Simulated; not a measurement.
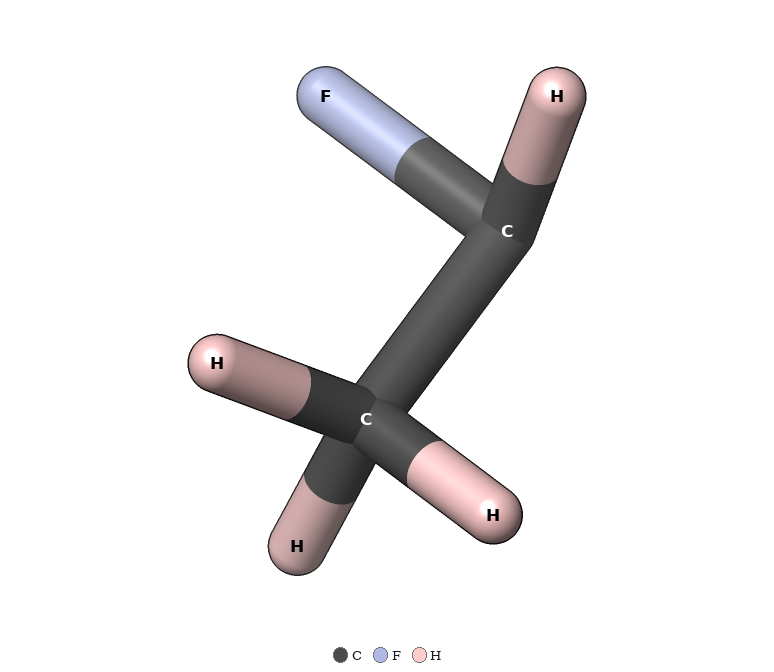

The species has charge −1 and is a spin singlet. Geometry: a frame of the PBE0-D4/def2-SVPD trajectory. Properties computed with RKS r2SCAN-D4/def2-TZVPPD.

Question: What is the dispersion correction?

Answer: −2.2 kJ/mol.

Time and hardware: the run behind this (7 atoms in its input) needed 1.2 s of wall time on 2 threads of AMD EPYC 9R45. The host was shared, so the time is rough. The program was a development build.
